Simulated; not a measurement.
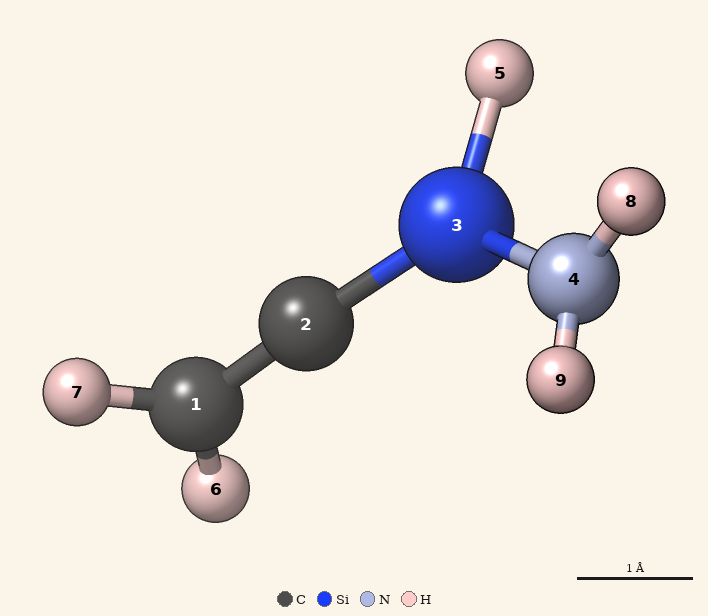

The atoms are numbered. The geometry was computed by an optimisation with PBE0-D4/def2-TZVP. No frequency run is at hand to confirm it as a minimum.

Give these bond angles: C2–C1–H6, C2–C1–H7, C1–C2–Si3, C2–Si3–N4, C2–Si3–H5, N4–Si3–H5, Si3–N4–H8, Si3–N4–H9.

```csv
angle,degrees
C2–C1–H6,122.7
C2–C1–H7,122.2
C1–C2–Si3,175.1
C2–Si3–N4,125.7
C2–Si3–H5,123.1
N4–Si3–H5,111.1
Si3–N4–H8,121.3
Si3–N4–H9,121.9
```

Timing: the PBE0-D4/def2-TZVP run behind this (9 atoms in its input) took 41 s on 2 threads of Arm Neoverse V2. The host was shared with other jobs. The program was a development build.
